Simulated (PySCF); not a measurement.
Frequency calculation of CoCl₃ (charge −1)

CoCl₃, charge −1, multiplicity 2, computed with UKS-based PBE0, Co def2-SVPD, Cl def2-SVPD; non-relativistic Hamiltonian; density fitting (PySCF 2.14.0).

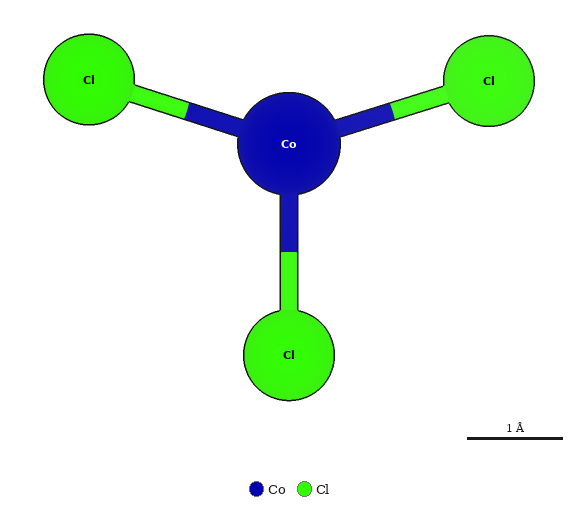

*The structure (ball-and-stick view, seen on its broad side). Sticks mark near contacts.*

Bond lengths as drawn: Cl–Co 2.22 to 2.23 Å.

## Results in brief

| quantity | value |
| --- | --- |
| outcome | converged |
| total energy | −2762.328689 hartree |
| ⟨S²⟩ | 1.473 |
| zero-point energy | 0.002721 hartree |
| wavenumbers, lowest and highest | 89i and 378 cm⁻¹ |
| hardware | 4 CPU threads, shared host |
| wall time | 2 min (CPU time 7.9 min) |

## Remarks

Checks after the run noted: spin contamination. ⟨S²⟩ is 1.47 against 0.75 for a pure state: the solution is spin-contaminated.

## The input
```python
from pyscf import gto, scf, dft
mol = gto.M(atom='''
Co     0.000000     0.000000    -0.189784
Cl    -0.000000    -0.000000     2.036965
Cl     2.114404    -0.000000    -0.859139
Cl    -2.114404     0.000000    -0.859139''',
    basis={'Co': 'def2-SVPD', 'Cl': 'def2-SVPD'},
    charge=-1, spin=1)
mf = dft.UKS(mol, xc='PBE0')
mf.grids.atom_grid = (75, 302)
aux = {'Co': 'def2-universal-JKFIT', 'Cl': 'def2-universal-JKFIT'}
mf = mf.density_fit(auxbasis=aux)
mf.conv_tol = 1e-09
mf.diis_space = 10
mf.max_cycle = 60
mf.verbose = 4
mf.kernel()
```

The script is an equivalent of the set-up of the self-consistent field. The run itself was carried out by a driver, which started from the orbitals of the step before it where there was one and computed the further properties.

Run as:
```bash
OMP_NUM_THREADS=4 python axn.py task.json out
```

## Log
```
init E= -2762.32868872749
  alpha nocc = 40  HOMO = -0.12545695642079  LUMO = 0.0655584591605969
  beta  nocc = 39  HOMO = -0.115609115362202  LUMO = 0.0587920401849988
  HOMO = -0.115609115362  LUMO = 0.058792040185  gap/eV = 4.74570
cycle= 1 E= -2762.3286887275  delta_E= -1.86e-11  |g|= 1.55e-06  |ddm|= 5.34e-06
  alpha nocc = 40  HOMO = -0.125456815263484  LUMO = 0.0655592741703872
  beta  nocc = 39  HOMO = -0.115608823704778  LUMO = 0.0587926784404837
  HOMO = -0.115608823705  LUMO = 0.0587926784405  gap/eV = 4.74571
Extra cycle  E= -2762.32868872749  delta_E= 1.32e-11  |g|= 3.39e-06  |ddm|= 5.64e-06
converged SCF energy = -2762.32868872749  <S^2> = 1.4726299  2S+1 = 2.6249799
```

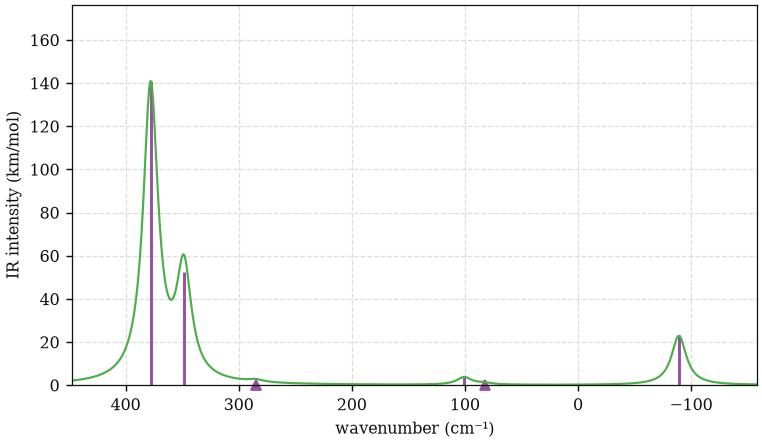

*Harmonic infrared spectrum, unscaled: sticks (degenerate modes added up, dark ones marked on the axis) with a Lorentzian envelope of 16 cm⁻¹ full width, scaled to the tallest stick; imaginary modes are drawn at negative wavenumbers.*

6 modes from 89i to 378 cm⁻¹, 1 imaginary beyond 8i (89i cm⁻¹): not a clean minimum; so soft a mode can be a shallow saddle, an incomplete relaxation or noise of the force constants. The strongest line is at 378 cm⁻¹ (141 km/mol). All modes, in cm⁻¹ (km/mol): 89i (23), 83 (0.7), 101 (3.6), 285 (1.1), 348 (52), 378 (141).

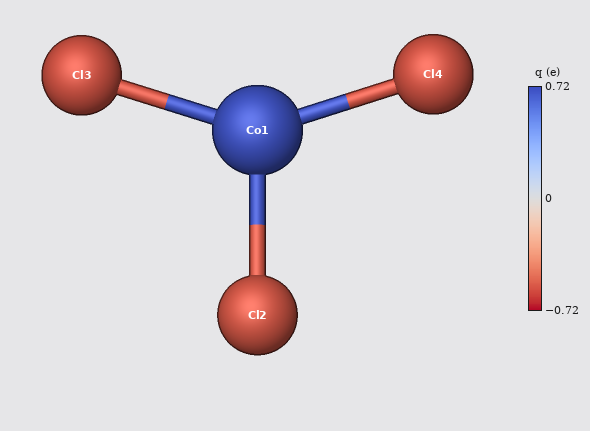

*Mulliken charges, as the colour of each atom (ball-and-stick view, seen on its broad side; atoms are numbered from 1 in the order of the input).*

By element: Co +0.69 and Cl −0.57 to −0.55 e.
